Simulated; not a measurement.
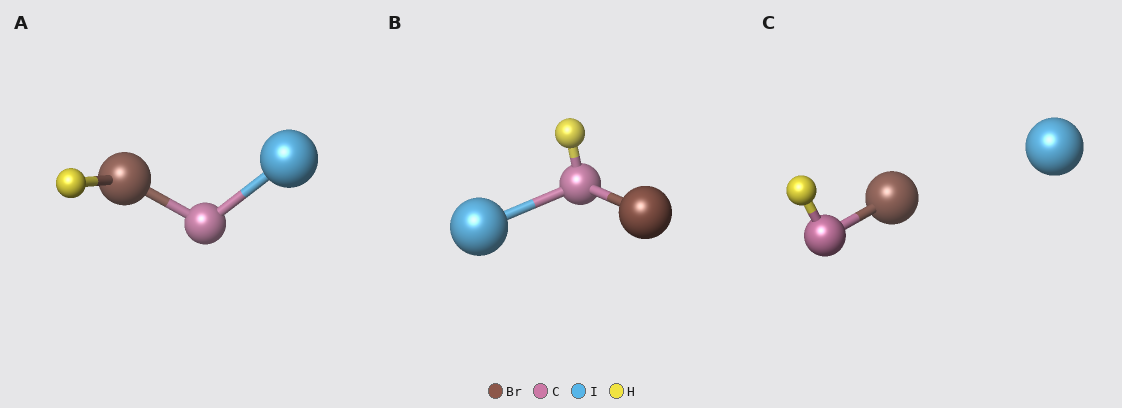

3 stationary structures of one formula. Charge −1, singlet. Geometries: PBE0-D4/def2-TZVPD. Electronic energies: PBE-D4/def2-TZVPPD, without zero-point energy. No frequency run is at hand to confirm each as a minimum.

> Which is lowest in energy, and by how much?

B is lowest (C1); C lies 92.8 kJ/mol above it, A lies 319.1 kJ/mol above it (C1).

Timing: 3 timed runs behind this (PBE-D4/def2-TZVPPD; inputs of 4 atoms) took 2.9 to 5.5 s of wall time each, on 2 threads of Arm Neoverse V1. The hosts were shared, so the times are rough. The program was a development build.
